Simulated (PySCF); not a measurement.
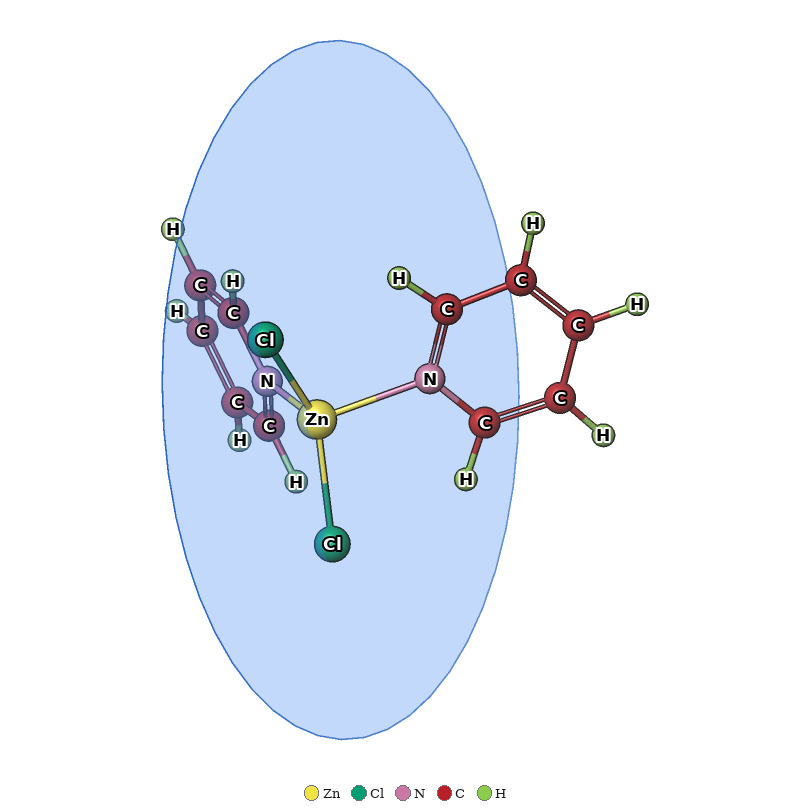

All proper rotation axes (lines) and mirror planes (discs) of the structure are drawn in. Distant atoms are faded towards the background colour. The geometry was computed by an optimisation with PBE0-D3(BJ)/def2-SVP. No frequency run is at hand to confirm it as a minimum.

Name the symmetry elements and the point group.

Answer. It has 1 mirror plane. Point group Cs. The group has 2 operations. The geometry is achiral, and symmetry allows a dipole moment.

Time and hardware: the PBE0-D3(BJ)/def2-SVP geometry optimisation behind this needed 6.6 min of wall time on 2 threads of Intel Xeon 6975P-C. Shared host.
